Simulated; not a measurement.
## Geometry relaxation of Si32C32F (part 1 of 2)

Si32C32F (defect cell, 65 atoms in the cell), computed with DFT, PBEsol, PAW, plane waves.

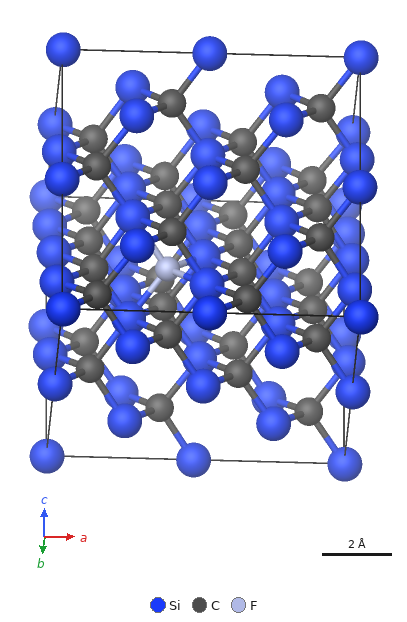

Figure 1. The starting structure (ball-and-stick view of the cell of the calculation, seen at an oblique angle). Near neighbours in the crystal (not all of them lie inside the picture): Si has 4 C at 1.80 to 1.96 Å; Si has 4 C at 1.81 to 1.92 Å and 1 F at 1.86 to 1.91 Å; C has 4 Si at 1.80 to 1.96 Å; F has 4 Si at 1.86 to 1.91 Å.

**Input**
```yaml
crystal:
  lattice:
    - [8.713706, 0.000000, 0.000000]
    - [0.000000, 8.713706, 0.000000]
    - [0.000000, 0.000000, 8.713706]
  atoms:
    - { symbol: Si, position: [0.003062, 0.999911, 0.998587] }
    - { symbol: Si, position: [0.999104, 0.998786, 0.498804] }
    - { symbol: Si, position: [0.003093, 0.504965, 0.996552] }
    - { symbol: Si, position: [0.999284, 0.499833, 0.500836] }
    - { symbol: Si, position: [0.495059, 0.997444, 0.997501] }
    - { symbol: Si, position: [0.496936, 0.002902, 0.503235] }
    - { symbol: Si, position: [0.500177, 0.502310, 0.001890] }
    - { symbol: Si, position: [0.500541, 0.499845, 0.500318], spin: 0.091 }
    - { symbol: Si, position: [0.249990, 0.247288, 0.001371] }
    - { symbol: Si, position: [0.249839, 0.250226, 0.504713], spin: 0.091 }
    - { symbol: Si, position: [0.250191, 0.748588, 0.000030] }
    - { symbol: Si, position: [0.246709, 0.754084, 0.500493] }
    - { symbol: Si, position: [0.751458, 0.248136, 0.999008] }
    - { symbol: Si, position: [0.749953, 0.249792, 0.499549] }
    - { symbol: Si, position: [0.749968, 0.746024, 0.002980] }
    - { symbol: Si, position: [0.750213, 0.751047, 0.498471] }
    - { symbol: Si, position: [0.251764, 0.999724, 0.250549] }
    - { symbol: Si, position: [0.250031, 0.999005, 0.750917] }
    - { symbol: Si, position: [0.249478, 0.493709, 0.251307], spin: 0.091 }
    - { symbol: Si, position: [0.249293, 0.497761, 0.752399] }
    - { symbol: Si, position: [0.748226, 0.005455, 0.247159] }
    - { symbol: Si, position: [0.751897, 0.998138, 0.750306] }
    - { symbol: Si, position: [0.751147, 0.501145, 0.250520] }
    - { symbol: Si, position: [0.751870, 0.498477, 0.748782] }
    - { symbol: Si, position: [0.995472, 0.251538, 0.246013] }
    - { symbol: Si, position: [0.003493, 0.252153, 0.748905] }
    - { symbol: Si, position: [0.000022, 0.748762, 0.248583] }
    - { symbol: Si, position: [0.998545, 0.753825, 0.746780] }
    - { symbol: Si, position: [0.499498, 0.249477, 0.249627], spin: 0.091 }
    - { symbol: Si, position: [0.502473, 0.253269, 0.750805] }
    - { symbol: Si, position: [0.501238, 0.748117, 0.247827] }
    - { symbol: Si, position: [0.500343, 0.747721, 0.752585] }
    - { symbol: C, position: [0.124705, 0.124028, 0.128467] }
    - { symbol: C, position: [0.121963, 0.122594, 0.622601] }
    - { symbol: C, position: [0.126946, 0.625485, 0.127549] }
    - { symbol: C, position: [0.123011, 0.625570, 0.620658] }
    - { symbol: C, position: [0.628116, 0.120753, 0.125491] }
    - { symbol: C, position: [0.622011, 0.126802, 0.627586] }
    - { symbol: C, position: [0.624745, 0.624199, 0.123052] }
    - { symbol: C, position: [0.626978, 0.628938, 0.626986] }
    - { symbol: C, position: [0.374502, 0.373340, 0.123996], spin: 0.091 }
    - { symbol: C, position: [0.373901, 0.374831, 0.625731], spin: 0.091 }
    - { symbol: C, position: [0.373942, 0.872953, 0.124666] }
    - { symbol: C, position: [0.377139, 0.876709, 0.624155] }
    - { symbol: C, position: [0.874748, 0.374790, 0.126267] }
    - { symbol: C, position: [0.877183, 0.372481, 0.626468] }
    - { symbol: C, position: [0.875478, 0.875062, 0.126556] }
    - { symbol: C, position: [0.874957, 0.875645, 0.624536] }
    - { symbol: C, position: [0.375913, 0.125660, 0.379185], spin: 0.091 }
    - { symbol: C, position: [0.374831, 0.124206, 0.873884] }
    - { symbol: C, position: [0.371685, 0.625296, 0.374628], spin: 0.091 }
    - { symbol: C, position: [0.377691, 0.622964, 0.876497] }
    - { symbol: C, position: [0.872680, 0.126882, 0.373935] }
    - { symbol: C, position: [0.875925, 0.126126, 0.871649] }
    - { symbol: C, position: [0.875399, 0.622833, 0.376085] }
    - { symbol: C, position: [0.873380, 0.624604, 0.876041] }
    - { symbol: C, position: [0.127358, 0.377732, 0.373850], spin: 0.091 }
    - { symbol: C, position: [0.125007, 0.375816, 0.871841] }
    - { symbol: C, position: [0.122525, 0.877346, 0.373361] }
    - { symbol: C, position: [0.127988, 0.874016, 0.878530] }
    - { symbol: C, position: [0.624742, 0.378621, 0.375752], spin: 0.091 }
    - { symbol: C, position: [0.625696, 0.369527, 0.871103] }
    - { symbol: C, position: [0.622781, 0.875373, 0.373878] }
    - { symbol: C, position: [0.621160, 0.876200, 0.876794] }
    - { symbol: F, position: [0.373784, 0.375130, 0.377858], spin: 0.091 }
  symmetry: { detect: false }
kpoints:
  mp_grid: { grid: [1, 1, 1], shift: [0.25, 0.25, 0.25] }
hamiltonian:
  xc: pbesol
magnetization:
  spin_polarized: true
scf:
  occupations: { method: fermi_dirac, width: 0.01 }
relax:
  f_tol: 0.03
  max_steps: 80
  escape_saddle: false
  adjacent_minimum: "off"
output:
  forces: true
  eigenvalues: true
  populations: true
```

Hardware: 8 threads of Arm Neoverse-V1, 14 GiB of memory available, shared host.

Command:
```bash
dft run in.yaml --threads 8 --pin off --max-ram 13300MiB --runs-dir r --events-out ev --progress --plain
```

**Output**
```
Pseudopotentials: kind: paw
Functional definition: PBEsol
  exchange = pbesol_x
  correlation = pbesol_c
Crystal: 65 atoms, lattice volume = 661.620 Å³
Basis set: ecut = 420 eV, 13037 PW (Γ), exchange–correlation on 120×120×120 points (8 copies of the dense FFT grid, shifted against one another)
Bands: 198, of which v1, the nominal top of the filled ones, is band 132 counted from 1 (131 counted from 0)
Symmetry: 1 space group operations
k-points: 1
Non-local potential: Si, projectors of the file, l = 0: 2, l = 1: 2, l = 2: 2
Non-local potential: C, projectors of the file, l = 0: 2, l = 1: 2, l = 2: 1
Non-local potential: F, projectors of the file, l = 0: 2, l = 1: 2, l = 2: 1
PAW form: soft (Blöchl's): semilocal exchange-correlation on the pseudo side does not see the compensation charge
PAW frozen core: Si, regenerated for the run's functional, and the local potential with it (the file was generated under x = pbe(κ = 0.804, μ = 0.2195149727645171), c = pbe(β = 0.06672455060314922))
PAW frozen core: C, regenerated for the run's functional, and the local potential with it (the file was generated under x = pbe(κ = 0.804, μ = 0.2195149727645171), c = pbe(β = 0.06672455060314922))
PAW frozen core: F, regenerated for the run's functional, and the local potential with it (the file was generated under x = pbe(κ = 0.804, μ = 0.2195149727645171), c = pbe(β = 0.06672455060314922))
PAW one-centre angular grid: Si, 110 points (default); XC on 64 Gauss nodes
PAW one-centre angular grid: C, 110 points (default); XC on 64 Gauss nodes
PAW one-centre angular grid: F, 110 points (default); XC on 64 Gauss nodes
Initial density: superposition of atomic densities (chi_scale 0.1, normalization cell, long waves kept (reshape's long-wave potential 0.92 eV rms))
Starting moments: Σ|m| = 1.001 μB on 11 of 65 sites
Initial wavefunctions: pseudopotential atomic-orbital guess
Functional: x = pbesol(κ = 0.804, μ = 0.12345679012345678), c = pbesol(β = 0.046)
SCF iter   1: F=—  HF=-28680.699468 eV  |F-HF|=—  |Δ(HF+E_count)|=         —  Δρ=1.13e-1 (↑1.13e-1 ↓1.11e-1)  dr2=5.49e2  dr2_m=2.97e-2  M=0.326 μB ∫|m|=0.367 μB  β_m=0.30  ethr=3.10e-3  ⟨swp⟩=6.0  Hψ=1836  notcnv=0  defer=54
preconditioner: auto → Kerker (q_TF=auto, 2.339 Å⁻¹)  [metal: Δε(μ)=0.010 eV  Ē_g=12.811 eV  σ=0.010 eV  W_gap=0.25  n_scr=146 (ndim 8)  ℏωp=23.4 eV  f_vac=0.000  D(μ)=62.78/eV (n_scr^D=798)]
spin=Collinear: Kerker preconditioning applied to the charge; magnetization (m = ρ↑ − ρ↓) channel mixes plain (no charge-response kernel on spin).
SCF iter   2: F=—  HF=-28618.601765 eV  |F-HF|=—  |Δ(HF+E_count)|=    6.21e1  Δρ=5.22e-2 (↑5.22e-2 ↓5.09e-2)  dr2=8.44e1  dr2_m=5.31e-2  M=0.929 μB ∫|m|=0.954 μB  β_m=0.30  ethr=3.10e-3  ⟨swp⟩=3.0  Hψ=942  notcnv=0  defer=120
preconditioner: auto → Resta (q_TF=auto, 2.339 Å⁻¹)  ε∞=4.5  [insulator: Δε(μ)=0.066 eV  Ē_g=12.464 eV  σ=0.010 eV  W_gap=0.93  n_scr=146 (ndim 8)  ℏωp=23.3 eV  f_vac=0.000  D(μ)=6.91/eV (n_scr^D=26)  ε∞_Penn≈4.5]
spin=Collinear: Resta preconditioning applied to the charge; magnetization (m = ρ↑ − ρ↓) channel mixes plain (no charge-response kernel on spin).
SCF iter   3: F=—  HF=-28600.052463 eV  |F-HF|=—  |Δ(HF+E_count)|=    1.85e1  Δρ=2.68e-2 (↑2.68e-2 ↓2.62e-2)  dr2=2.75e1  dr2_m=5.72e-2  M=0.998 μB ∫|m|=1.020 μB  β_m=0.30  ethr=3.10e-3  ⟨swp⟩=3.0  Hψ=738  notcnv=0  defer=120
SCF iter   4: F=—  HF=-28593.306964 eV  |F-HF|=—  |Δ(HF+E_count)|=    6.75e0  Δρ=1.29e-2 (↑1.21e-2 ↓1.29e-2)  dr2=5.10e0  dr2_m=2.10e-2  M=0.993 μB ∫|m|=1.018 μB  β_m=0.30  ethr=3.10e-3  ⟨swp⟩=3.0  Hψ=738  notcnv=0  defer=120
SCF iter   5: F=—  HF=-28592.412137 eV  |F-HF|=—  |Δ(HF+E_count)|=   8.95e-1  Δρ=6.89e-3 (↑5.69e-3 ↓6.89e-3)  dr2=7.63e-1  dr2_m=1.43e-2  M=0.978 μB ∫|m|=1.011 μB  β_m=0.30  ethr=1.94e-3  ⟨swp⟩=3.0  Hψ=488  notcnv=0  defer=120
SCF iter   6: F=—  HF=-28592.320982 eV  |F-HF|=—  |Δ(HF+E_count)|=   9.12e-2  Δρ=4.67e-3 (↑2.78e-3 ↓4.67e-3)  dr2=2.83e-1  dr2_m=1.13e-2  M=0.977 μB ∫|m|=1.013 μB  β_m=0.30  ethr=2.90e-4  ⟨swp⟩=3.0  Hψ=626  notcnv=0  defer=120
SCF iter   7: F=—  HF=-28592.272715 eV  |F-HF|=—  |Δ(HF+E_count)|=   4.83e-2  Δρ=1.51e-3 (↑1.09e-3 ↓1.51e-3)  dr2=2.49e-2  dr2_m=4.56e-3  M=0.984 μB ∫|m|=1.024 μB  β_m=1.00  ethr=1.08e-4  ⟨swp⟩=2.0  Hψ=552  notcnv=0  defer=120
SCF iter   8: F=—  HF=-28592.274975 eV  |F-HF|=—  |Δ(HF+E_count)|=   2.26e-3  Δρ=7.88e-4 (↑6.65e-4 ↓7.88e-4)  dr2=9.52e-3  dr2_m=2.71e-4  M=0.987 μB ∫|m|=1.049 μB  β_m=0.30  ethr=9.47e-6  ⟨swp⟩=3.0  Hψ=562  notcnv=0  defer=120
SCF iter   9: F=—  HF=-28592.274104 eV  |F-HF|=—  |Δ(HF+E_count)|=   8.71e-4  Δρ=2.12e-4 (↑2.12e-4 ↓1.91e-4)  dr2=8.23e-4  dr2_m=5.24e-5  M=0.986 μB ∫|m|=1.048 μB  β_m=0.30  ethr=3.62e-6  ⟨swp⟩=2.0  Hψ=670  notcnv=0  defer=120
Mixer restart at iter 9: flushing history
spin-set hold released at iteration 9 (site moments contracting): the magnetisation degrees of freedom join the quasi-Newton model from the next iteration; the mixer history was flushed
SCF iter  10: F=—  HF=-28592.274231 eV  |F-HF|=—  |Δ(HF+E_count)|=   1.27e-4  Δρ=1.45e-4 (↑1.45e-4 ↓1.37e-4)  dr2=2.20e-4  dr2_m=4.28e-5  M=0.986 μB ∫|m|=1.050 μB  β_m=0.50  ethr=3.13e-7  ⟨swp⟩=2.0  Hψ=379  notcnv=0  defer=120
SCF iter  11: F=—  HF=-28592.274455 eV  |F-HF|=—  |Δ(HF+E_count)|=   2.24e-4  Δρ=6.74e-5 (↑6.74e-5 ↓6.54e-5)  dr2=3.91e-5  dr2_m=1.34e-5  M=0.986 μB ∫|m|=1.054 μB  β_m=0.63  ethr=8.35e-8  ⟨swp⟩=2.0  Hψ=527  notcnv=0  defer=120
SCF iter  12: F=—  HF=-28592.274502 eV  |F-HF|=—  |Δ(HF+E_count)|=   4.75e-5  Δρ=2.31e-5 (↑1.65e-5 ↓2.31e-5)  dr2=5.24e-6  dr2_m=1.56e-6  M=0.986 μB ∫|m|=1.056 μB  β_m=0.64  ethr=8.56e-9  ⟨swp⟩=15.0  Hψ=2705  notcnv=0
SCF iter  13: F=—  HF=-28592.274503 eV  |F-HF|=—  |Δ(HF+E_count)|=   4.40e-7  Δρ=7.95e-6 (↑4.50e-6 ↓7.95e-6)  dr2=2.84e-7  dr2_m=1.62e-7  M=0.986 μB ∫|m|=1.057 μB  β_m=0.76  ethr=1.99e-9  ⟨swp⟩=3.0  Hψ=898  notcnv=0
SCF iter  14: F=-28592.274503 eV  HF=-28592.274503 eV  |F-HF|=4.66e-8  |Δ(HF+E_count)|=   2.61e-7  Δρ=2.45e-6 (↑1.68e-6 ↓2.45e-6)  dr2=6.81e-8  dr2_m=7.35e-9  M=0.986 μB ∫|m|=1.057 μB  ethr=1.08e-10  ⟨swp⟩=2.0  Hψ=667  notcnv=0
SCF 1 converged in 14 iterations: F = -28592.274503 eV  dr2 = 6.81e-8
  greatest PAW one-centre occupation: 0.945 electrons in one spin orbital (limit 2), on the F atom at site 64 (counted from 0), in its partial waves of l = 0
relax step   1: F+E_penalty+E_count = -28592.27450282 eV  Δ(F+E_penalty+E_count) = +0.000e0 eV  max|allowed force component| = 3.837e0 eV/Å  Δτ_max = 0.0000 Å  (14 SCF iters, dr2 threshold 2.25e-5 eV, accepted)
Initial density: handed on by an earlier stage of this run
Starting moments: Σ|m| = 1.001 μB on 11 of 65 sites; this step starts from the density that it was given
Initial wavefunctions: those handed on with the density
iter 1 solved again at ethr=2.47e-4 eV; its pass at ethr=3.10e-3 eV (dr2=6.50e-1 eV) is discarded
SCF iter   1: F=—  HF=-28593.730092 eV  |F-HF|=—  |Δ(HF+E_count)|=         —  Δρ=3.95e-3 (↑3.95e-3 ↓3.90e-3)  dr2=6.53e-1  dr2_m=8.53e-4  M=0.983 μB ∫|m|=1.054 μB  β_m=0.30  ethr=2.47e-4  ⟨swp⟩=1.0  Hψ=1270  notcnv=0  defer=120
preconditioner: auto → Resta (q_TF=auto, 2.339 Å⁻¹)  ε∞=4.8  [insulator: Δε(μ)=0.036 eV  Ē_g=12.005 eV  σ=0.010 eV  W_gap=0.71  n_scr=146 (ndim 8)  ℏωp=23.3 eV  f_vac=0.000  D(μ)=25.52/eV (n_scr^D=202)  ε∞_Penn≈4.8]
spin=Collinear: Resta preconditioning applied to the charge; magnetization (m = ρ↑ − ρ↓) channel mixes plain (no charge-response kernel on spin).
SCF iter   2: F=—  HF=-28593.612586 eV  |F-HF|=—  |Δ(HF+E_count)|=   1.18e-1  Δρ=2.57e-3 (↑2.55e-3 ↓2.57e-3)  dr2=2.45e-1  dr2_m=8.47e-4  M=0.979 μB ∫|m|=1.049 μB  β_m=0.54  ethr=2.47e-4  ⟨swp⟩=1.0  Hψ=276  notcnv=0  defer=120
SCF iter   3: F=—  HF=-28593.533889 eV  |F-HF|=—  |Δ(HF+E_count)|=   7.87e-2  Δρ=5.90e-4 (↑5.90e-4 ↓5.14e-4)  dr2=7.03e-3  dr2_m=5.27e-5  M=0.976 μB ∫|m|=1.045 μB  β_m=0.55  ethr=9.30e-5  ⟨swp⟩=2.0  Hψ=486  notcnv=0  defer=120
relax step   2: F+E_penalty+E_count = -28593.53179549 eV  Δ(F+E_penalty+E_count) = -1.257e0 eV  max|allowed force component| = 1.687e0 eV/Å  Δτ_max = 0.0735 Å  (6 SCF iters, dr2 threshold 1.00e-4 eV, accepted)
preconditioner: auto → Resta (q_TF=auto, 2.339 Å⁻¹)  ε∞=4.8  [insulator: Δε(μ)=0.035 eV  Ē_g=11.995 eV  σ=0.010 eV  W_gap=0.71  n_scr=146 (ndim 8)  ℏωp=23.3 eV  f_vac=0.000  D(μ)=26.51/eV (n_scr^D=202)  ε∞_Penn≈4.8]
spin=Collinear: Resta preconditioning applied to the charge; magnetization (m = ρ↑ − ρ↓) channel mixes plain (no charge-response kernel on spin).
relax step   3: F+E_penalty+E_count = -28593.92584103 eV  Δ(F+E_penalty+E_count) = -3.940e-1 eV  max|allowed force component| = 1.693e-1 eV/Å  Δτ_max = 0.0529 Å  (6 SCF iters, dr2 threshold 1.00e-4 eV, accepted)
preconditioner: auto → Resta (q_TF=auto, 2.339 Å⁻¹)  ε∞=4.8  [insulator: Δε(μ)=0.037 eV  Ē_g=11.990 eV  σ=0.010 eV  W_gap=0.73  n_scr=146 (ndim 8)  ℏωp=23.3 eV  f_vac=0.000  D(μ)=25.29/eV (n_scr^D=202)  ε∞_Penn≈4.8]
spin=Collinear: Resta preconditioning applied to the charge; magnetization (m = ρ↑ − ρ↓) channel mixes plain (no charge-response kernel on spin).
relax step   4: F+E_penalty+E_count = -28593.92949512 eV  Δ(F+E_penalty+E_count) = -3.654e-3 eV  max|allowed force component| = 5.043e-2 eV/Å  Δτ_max = 0.0065 Å  (6 SCF iters, dr2 threshold 1.79e-6 eV, accepted)
preconditioner: auto → Resta (q_TF=auto, 2.339 Å⁻¹)  ε∞=4.8  [insulator: Δε(μ)=0.043 eV  Ē_g=11.991 eV  σ=0.010 eV  W_gap=0.79  n_scr=146 (ndim 8)  ℏωp=23.3 eV  f_vac=0.000  D(μ)=20.17/eV (n_scr^D=146)  ε∞_Penn≈4.8]
spin=Collinear: Resta preconditioning applied to the charge; magnetization (m = ρ↑ − ρ↓) channel mixes plain (no charge-response kernel on spin).
SCF iter   3: F=—  HF=-28593.930217 eV  |F-HF|=—  |Δ(HF+E_count)|=   4.72e-5  Δρ=2.00e-5 (↑1.09e-5 ↓2.00e-5)  dr2=3.54e-6  dr2_m=6.25e-7  M=0.966 μB ∫|m|=1.038 μB  β_m=0.62  ethr=7.94e-8  ⟨swp⟩=2.0  Hψ=515  notcnv=0  defer=120
SCF iter   4: F=—  HF=-28593.929803 eV  |F-HF|=—  |Δ(HF+E_count)|=   4.14e-4  Δρ=5.77e-6 (↑4.92e-6 ↓5.77e-6)  dr2=2.69e-7  dr2_m=8.23e-8  M=0.966 μB ∫|m|=1.038 μB  β_m=0.75  ethr=1.34e-9  ⟨swp⟩=2.0  Hψ=530  notcnv=0  defer=120
iter 5 did not close the SCF: its close was put off for a magnetic moment that had not settled (scf_convergence_deferred on its scf_iter line)
SCF iter   5: F=-28593.929803 eV  HF=-28593.929803 eV  |F-HF|=2.22e-8  |Δ(HF+E_count)|=   1.15e-7  Δρ=2.13e-6 (↑1.50e-6 ↓2.13e-6)  dr2=4.45e-8  dr2_m=9.19e-9  M=0.966 μB ∫|m|=1.038 μB  β_m=0.75  ethr=3.80e-11  ⟨swp⟩=9.0  Hψ=1767  notcnv=0
iter 6 did not close the SCF: its close was put off for a magnetic moment that had not settled (scf_convergence_deferred on its scf_iter line)
SCF iter   6: F=-28593.929803 eV  HF=-28593.929803 eV  |F-HF|=2.15e-9  |Δ(HF+E_count)|=   5.26e-9  Δρ=8.01e-7 (↑5.42e-7 ↓8.01e-7)  dr2=5.01e-9  dr2_m=1.20e-9  M=0.966 μB ∫|m|=1.038 μB  β_m=0.76  ethr=1.69e-11  ⟨swp⟩=2.0  Hψ=949  notcnv=0
SCF iter   7: F=-28593.929803 eV  HF=-28593.929803 eV  |F-HF|=2.76e-10  |Δ(HF+E_count)|=  9.35e-10  Δρ=2.31e-7 (↑2.02e-7 ↓2.31e-7)  dr2=5.55e-10  dr2_m=7.81e-11  M=0.966 μB ∫|m|=1.038 μB  ethr=1.90e-12  ⟨swp⟩=1.0  Hψ=943  notcnv=0
SCF 5 converged in 7 iterations: F = -28593.929803 eV  dr2 = 5.55e-10
  greatest PAW one-centre occupation: 0.942 electrons in one spin orbital (limit 2), on the F atom at site 64 (counted from 0), in its partial waves of l = 0
relax step   5: F+E_penalty+E_count = -28593.92980337 eV  Δ(F+E_penalty+E_count) = -3.082e-4 eV  max|allowed force component| = 3.961e-2 eV/Å  Δτ_max = 0.0021 Å  (7 SCF iters, accepted)
SCF iter   1: F=—  HF=-28593.930553 eV  |F-HF|=—  |Δ(HF+E_count)|=         —  Δρ=1.26e-4 (↑1.01e-4 ↓1.26e-4)  dr2=3.74e-4  dr2_m=8.39e-6  M=0.967 μB ∫|m|=1.040 μB  β_m=0.30  ethr=1.38e-6  ⟨swp⟩=2.0  Hψ=748  notcnv=0  defer=120
preconditioner: auto → Resta (q_TF=auto, 2.339 Å⁻¹)  ε∞=4.8  [insulator: Δε(μ)=0.047 eV  Ē_g=11.991 eV  σ=0.010 eV  W_gap=0.82  n_scr=146 (ndim 8)  ℏωp=23.3 eV  f_vac=0.000  D(μ)=17.81/eV (n_scr^D=122)  ε∞_Penn≈4.8]
spin=Collinear: Resta preconditioning applied to the charge; magnetization (m = ρ↑ − ρ↓) channel mixes plain (no charge-response kernel on spin).
SCF iter   2: F=—  HF=-28593.930488 eV  |F-HF|=—  |Δ(HF+E_count)|=   6.48e-5  Δρ=8.44e-5 (↑6.83e-5 ↓8.44e-5)  dr2=1.53e-4  dr2_m=4.08e-6  M=0.967 μB ∫|m|=1.040 μB  β_m=0.57  ethr=1.42e-7  ⟨swp⟩=2.0  Hψ=458  notcnv=0  defer=120
SCF iter   3: F=—  HF=-28593.930454 eV  |F-HF|=—  |Δ(HF+E_count)|=   3.40e-5  Δρ=1.54e-5 (↑1.11e-5 ↓1.54e-5)  dr2=3.02e-6  dr2_m=2.42e-7  M=0.967 μB ∫|m|=1.040 μB  β_m=0.60  ethr=5.82e-8  ⟨swp⟩=2.0  Hψ=539  notcnv=0  defer=120
SCF iter   4: F=—  HF=-28593.930034 eV  |F-HF|=—  |Δ(HF+E_count)|=   4.20e-4  Δρ=4.96e-6 (↑4.25e-6 ↓4.96e-6)  dr2=2.70e-7  dr2_m=3.27e-8  M=0.967 μB ∫|m|=1.040 μB  β_m=0.75  ethr=1.15e-9  ⟨swp⟩=2.0  Hψ=539  notcnv=0  defer=120
iter 5 did not close the SCF: its close was put off for a magnetic moment that had not settled (scf_convergence_deferred on its scf_iter line)
SCF iter   5: F=-28593.930034 eV  HF=-28593.930034 eV  |F-HF|=2.38e-8  |Δ(HF+E_count)|=   4.67e-8  Δρ=1.70e-6 (↑1.35e-6 ↓1.70e-6)  dr2=3.95e-8  dr2_m=3.43e-9  M=0.967 μB ∫|m|=1.040 μB  β_m=0.72  ethr=3.80e-11  ⟨swp⟩=8.0  Hψ=1751  notcnv=0
iter 6 did not close the SCF: its close was put off for a magnetic moment that had not settled (scf_convergence_deferred on its scf_iter line)
SCF iter   6: F=-28593.930034 eV  HF=-28593.930034 eV  |F-HF|=8.29e-10  |Δ(HF+E_count)|=   1.29e-9  Δρ=6.59e-7 (↑4.44e-7 ↓6.59e-7)  dr2=3.63e-9  dr2_m=7.02e-10  M=0.967 μB ∫|m|=1.040 μB  β_m=0.77  ethr=1.50e-11  ⟨swp⟩=2.0  Hψ=949  notcnv=0
SCF iter   7: F=-28593.930034 eV  HF=-28593.930034 eV  |F-HF|=1.60e-10  |Δ(HF+E_count)|=  9.50e-10  Δρ=1.99e-7 (↑1.63e-7 ↓1.99e-7)  dr2=4.18e-10  dr2_m=6.04e-11  M=0.967 μB ∫|m|=1.041 μB  ethr=1.38e-12  ⟨swp⟩=1.0  Hψ=943  notcnv=0
SCF 6 converged in 7 iterations: F = -28593.930034 eV  dr2 = 4.18e-10
relax step   6: F+E_penalty+E_count = -28593.93003442 eV  Δ(F+E_penalty+E_count) = -2.311e-4 eV  max|allowed force component| = 1.471e-2 eV/Å  Δτ_max = 0.0033 Å  (7 SCF iters, accepted)
```

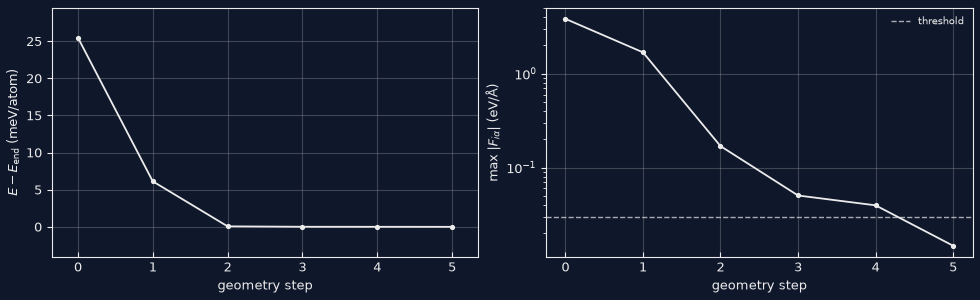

Figure 2. Progress of the relaxation, step by step (the first geometry is step 0 here and step 1 in the log).

Timing: the PBEsol relaxation behind this (65 atoms in its input) took 64 s of wall time on 8 threads of Arm Neoverse V1. The machine was shared, so the time is rough. The program was a development build.
